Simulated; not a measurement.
# AlP (triplet): inputs that go wrong at distance Al1–P2 = 1.746 Å

1 input is run for AlP (triplet) as typed; the log has to tell whether the result can be used and what must change.

Computed with an electronic-structure code, Gaussian basis. Level: the settings change from run to run.

19 further runs of the same task are left out: 1 for a known fault of the program, 11 that didn't finish, 7 set aside as unsound or not needed.

### 1 The system

The geometry derives from a PBE0/def2-TZVP stationary point (not a proven minimum). One bond is set to the value named and the two fragments are kept rigid.

2 atoms, charge 0, spin multiplicity 3.

Atoms are counted from 1 here; the program's logs count them from 0.

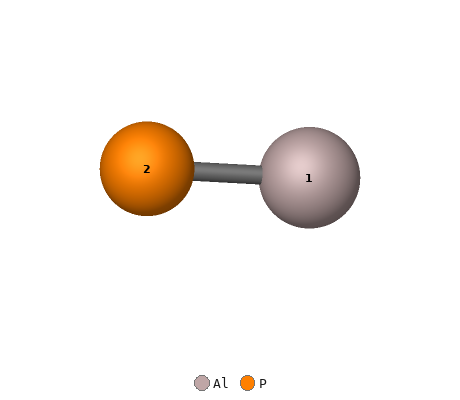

The geometry (aluminium light grey, phosphorus orange); atoms are numbered from 1 in the order of the file.

### 2 Try 1

in.yaml reads:

```yaml
crystal:
  periodic: [false, false, false]
  atoms:
    - {symbol: Al, position_ang: [0.000000, 0.000000, 0.000000]}
    - {symbol: P, position_ang: [0.000000, 0.000000, 1.746000]}
basis:
  gaussian: {orbitals: 6-31G}
magnetization: {spin_polarized: false, initial_magnetization: 2}
hamiltonian: {xc: r2scan}
correlation: {active_space: {window: {electrons: 4, orbitals: 4}}}
```

Started as:

```bash
$ dft run in.yaml --threads 1 --pin off --events-out ev --progress --plain --max-ram 2393MiB
```

The log of the run:

```text
Error: invalid value for `correlation.active_space`: it starts from restricted Hartree–Fock orbitals; set hamiltonian.xc: hf without magnetization.spin_polarized
```

Wall time 0.03 s (1 thread of Arm Neoverse V1, shared host).

What is wrong: The run was refused. An active space is asked on a functional's orbitals. Fix: start from Hartree-Fock.

### 3 How the runs ended

```csv
try,level,ended,cause,time
1,"CASSCF(4,4)/6-31G",refused,an active space is asked on a functional's orbitals,0.03 s
```

1 refused.
